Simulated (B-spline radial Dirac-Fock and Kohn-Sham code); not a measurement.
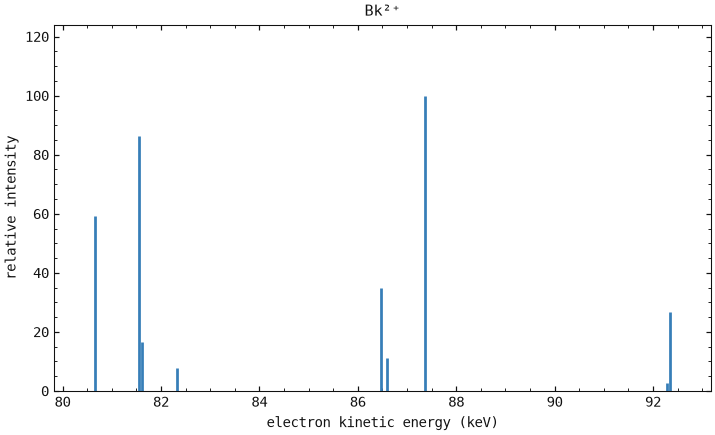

The Auger multiplet of a K hole with both final holes in L123, as sticks. Kinetic energies count from the vacuum level; very weak lines are left out. Lines are named by their largest jj component, which in light atoms can differ from the customary names. System: berkelium in charge state +2 (Bk²⁺), configuration [Rn] 5f9, inside a Watson sphere of charge −2 and radius 2.7 Å that stands in for a crystal. Level of theory: Dirac–Fock ΔSCF energies in intermediate coupling of the two holes, Coulomb rates, valence shells as spectators; calculated with a radial B-spline solver. The Auger rates hold no Breit term, so K-L1L2 is up to 30 % low in heavy atoms.

Q: How wide is the K level from this decay?

A: 1.36 eV from this multiplet.

Q: Which line is strongest?

A: K-L2L3 J=2 at 87.36 keV, 29 % of the multiplet. With the Breit term K-L1L2 would rival it.
